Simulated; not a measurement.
# Run report: SF6 (charge +1), geometry relaxation

SF6, charge +1, multiplicity 2, computed with PBE0/def2-SVP, UKS.

The geometry comes from this level: PBE0-D4/def2-TZVP. Figures and captions count atoms from 1; the log counts them from 0 in places.

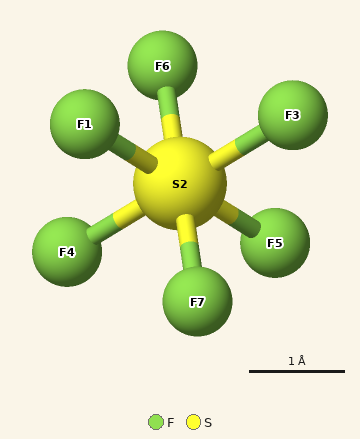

Figure 1. The input geometry (ball-and-stick view, seen at a tilt; atoms are numbered from 1 in the order of the input).

## Input
```yaml
crystal:
  periodic: [false, false, false]
  atoms:
    - symbol: F
      position_ang: [-0.566040, -1.308390, 0.646140]
    - symbol: S
      position_ang: [-0.000000, 0.000000, -0.000000]
    - symbol: F
      position_ang: [1.164640, 0.012530, 1.045590]
    - symbol: F
      position_ang: [-1.164600, -0.012550, -1.045640]
    - symbol: F
      position_ang: [0.565990, 1.308430, -0.646120]
    - symbol: F
      position_ang: [-0.879260, 0.858880, 0.969040]
    - symbol: F
      position_ang: [0.879260, -0.858900, -0.969010]
basis:
  gaussian: {orbitals: def2-SVP}
total_charge: 1
magnetization: {spin_polarized: true, initial_magnetization: 1}
hamiltonian: {xc: pbe0}
relax: {}
```

Machine: 1 thread of Arm Neoverse V2, 112 GiB of memory available, shared host.

Launch command:
```bash
dft run input.yaml --threads 1 --pin off --max-ram 3480MiB --events-out events.jsonl --progress --plain --runs-dir runs
```

## Output
```
The last accepted step is kept in runs//last_step.txt (removed where the run ends without a failure and the disk answers)
Functional definition: PBE0
  name "PBE0"
  parameter a = 0.25
  parameter kappa = 0.804
  parameter beta = 0.06672455060314922
  exchange = (1 - a)*pbe_x(kappa = kappa, mu = beta*pi^2/3) + a*exact_x
  correlation = pbe_c(beta = beta)
1022 factors; integrals over basis functions are off by at most 1.0e-4 eV
mean field evaluation 1: about -27074.4857 eV, gradient 5.3e1 eV
mean field evaluation 2: about -27065.5100 eV, gradient 7.7e1 eV
mean field evaluation 4: about -27082.8701 eV, gradient 4.9e0 eV
mean field evaluation 8: about -27083.0135 eV, gradient 2.3e-1 eV
mean field evaluation 16: about -27083.0207 eV, gradient 3.9e-3 eV
mean field evaluation 32: about -27083.0064 eV, gradient 2.0e0 eV
mean field evaluation 64: about -27083.0207 eV, gradient 2.4e-3 eV
mean field -27083.02065358 eV, -995.2826514882 hartree, gradient 3.6e-6 eV, S^2 0.753000; 6 other end points of the search recorded, 0 dependent functions left out
the calculation of the forces begins
reference -27083.02065960 eV, -995.2826517096 hartree; 35, 34 occupied and 67, 68 virtual orbitals, 1022 factors
relax step   1: F+E_penalty+E_count = -27083.02065358 eV  Δ(F+E_penalty+E_count) = +0.000e0 eV  max|allowed force component| = 4.187e-1 eV/Å  Δτ_max = 0.0000 Å  (307 SCF iters, accepted)
these checks for a lower state are left out or cut short: starts, cluster_reference, orbital_swaps, neighbouring_geometries, increment
1022 factors; integrals over basis functions are off by at most 1.1e-4 eV
mean field -27083.03151775 eV, -995.2830507394 hartree, gradient 7.1e-6 eV, S^2 0.753017; 0 other end points of the search recorded, 0 dependent functions left out
the calculation of the forces begins
reference -27083.03152375 eV, -995.2830509596 hartree; 35, 34 occupied and 67, 68 virtual orbitals, 1022 factors
relax step   2: F+E_penalty+E_count = -27083.03151775 eV  Δ(F+E_penalty+E_count) = -1.086e-2 eV  max|allowed force component| = 2.438e-1 eV/Å  Δτ_max = 0.0046 Å  (65 SCF iters, accepted)
these checks for a lower state are left out or cut short: starts, cluster_reference, orbital_swaps, neighbouring_geometries, increment
1022 factors; integrals over basis functions are off by at most 1.1e-4 eV
mean field evaluation 96: about -27083.0373 eV, gradient 2.1e-5 eV
mean field -27083.03725702 eV, -995.2832616535 hartree, gradient 1.9e-7 eV, S^2 0.753042; 0 other end points of the search recorded, 0 dependent functions left out
the calculation of the forces begins
reference -27083.03726297 eV, -995.2832618723 hartree; 35, 34 occupied and 67, 68 virtual orbitals, 1022 factors
relax step   3: F+E_penalty+E_count = -27083.03725702 eV  Δ(F+E_penalty+E_count) = -5.739e-3 eV  max|allowed force component| = 6.646e-3 eV/Å  Δτ_max = 0.0064 Å  (117 SCF iters, accepted)
1022 factors; integrals over basis functions are off by at most 1.1e-4 eV
mean field evaluation 128: about -27083.0373 eV, gradient 3.2e-2 eV
mean field evaluation 160: about -27082.9469 eV, gradient 2.8e0 eV
```

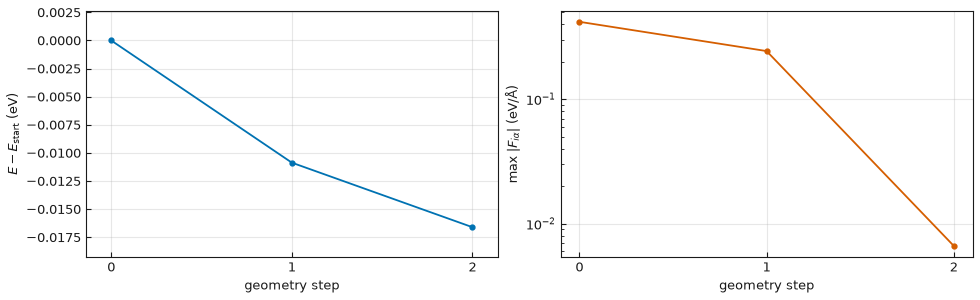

Figure 2. Progress of the relaxation, step by step (the first geometry is step 0 here and step 1 in the log). The largest moves after the best rigid fit, 0.011 Å, are those of F1, F3, F4, F5, F6 and F7. S stays in place. Among the contacts that change: F1–S2 1.565 → 1.576 Å. The energy falls by 0.017 eV in 2 geometry steps. Largest force component: 0.42 eV/Å at the start, 0.0066 eV/Å at the end. (Atoms are counted from 1 in the order of the input.)

```
mean field -27083.03725702 eV, -995.2832616535 hartree, gradient 1.9e-7 eV, S^2 0.753042; 7 other end points of the search recorded, 0 dependent functions left out
the calculation of the forces begins
reference -27083.03726297 eV, -995.2832618723 hartree; 35, 34 occupied and 67, 68 virtual orbitals, 1022 factors
Total energy: -27083.03726297 eV, -995.2832618723 hartree
Atom 0 at    -0.569985    -1.317627     0.650683 Å, force    -0.002644    -0.006646     0.003201 eV/Å
Atom 1 at     0.000000    -0.000001     0.000000 Å, force    -0.000001     0.000007    -0.000002 eV/Å
Atom 2 at     1.172807     0.012621     1.052988 Å, force     0.005662     0.000061     0.005375 eV/Å
Atom 3 at    -1.172789    -0.012627    -1.053011 Å, force    -0.005790    -0.000015    -0.005228 eV/Å
Atom 4 at     0.569956     1.317645    -0.650672 Å, force     0.002792     0.006535    -0.003269 eV/Å
Atom 5 at    -0.885423     0.864953     0.975859 Å, force    -0.004306     0.004392     0.004823 eV/Å
Atom 6 at     0.885424    -0.864964    -0.975847 Å, force     0.004285    -0.004335    -0.004900 eV/Å
Dipole moment:    -0.000003     0.000002    -0.000001 e Å
```

## Trajectory as extended XYZ (Å, eV, eV/Å), 3 frames, from step=1 to step=3
```
7
Properties=species:S:1:pos:R:3:forces:R:3 step=1 energy=-27083.02065
F    -0.5660   -1.3084    0.6461   -0.1805  -0.4187   0.2066
S     0.0000    0.0000    0.0000    0.0000   0.0002   0.0000
F     1.1646    0.0125    1.0456    0.3719   0.0041   0.3348
F    -1.1646   -0.0126   -1.0456   -0.3721  -0.0038  -0.3344
F     0.5660    1.3084   -0.6461    0.1806   0.4183  -0.2066
F    -0.8793    0.8589    0.9690   -0.2807   0.2749   0.3097
F     0.8793   -0.8589   -0.9690    0.2808  -0.2749  -0.3101
7
Properties=species:S:1:pos:R:3:forces:R:3 step=2 energy=-27083.03152
F    -0.5677   -1.3122    0.6480   -0.1049  -0.2438   0.1202
S     0.0000    0.0000    0.0000    0.0000   0.0001   0.0000
F     1.1680    0.0126    1.0487    0.2164   0.0024   0.1949
F    -1.1680   -0.0126   -1.0487   -0.2166  -0.0022  -0.1947
F     0.5676    1.3123   -0.6480    0.1051   0.2435  -0.1202
F    -0.8818    0.8614    0.9719   -0.1633   0.1601   0.1803
F     0.8818   -0.8614   -0.9718    0.1634  -0.1600  -0.1805
7
Properties=species:S:1:pos:R:3:forces:R:3 step=3 energy=-27083.03726
F    -0.5700   -1.3176    0.6507   -0.0026  -0.0066   0.0032
S     0.0000    0.0000    0.0000    0.0000   0.0000   0.0000
F     1.1728    0.0126    1.0530    0.0057   0.0001   0.0054
F    -1.1728   -0.0126   -1.0530   -0.0058   0.0000  -0.0052
F     0.5700    1.3176   -0.6507    0.0028   0.0065  -0.0033
F    -0.8854    0.8650    0.9759   -0.0043   0.0044   0.0048
F     0.8854   -0.8650   -0.9758    0.0043  -0.0043  -0.0049
```

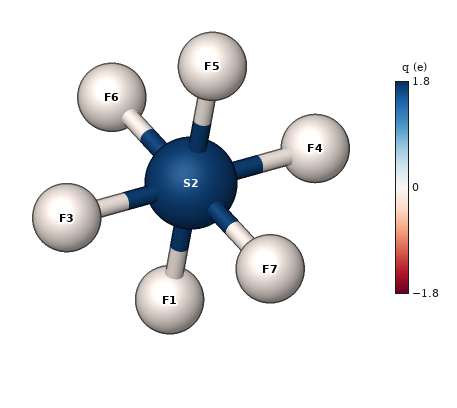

Figure 3. Mulliken charges, as the colour of each atom (ball-and-stick view, seen on its broad side; atoms are numbered from 1 in the order of the input). By element: F −0.11 and S +1.69 e.

## Key numbers

```json
{"quantity": "outcome", "value": "converged"}
{"quantity": "total energy", "value": "−995.283262 hartree"}
{"quantity": "basis functions", "value": "102"}
{"quantity": "largest force", "value": "0.008 eV/Å"}
{"quantity": "⟨S²⟩", "value": "0.753"}
{"quantity": "SCF solution under orbital rotations", "value": "stable"}
{"quantity": "wall time", "value": "1.9 min"}
{"quantity": "peak memory", "value": "0.35 GiB"}
```
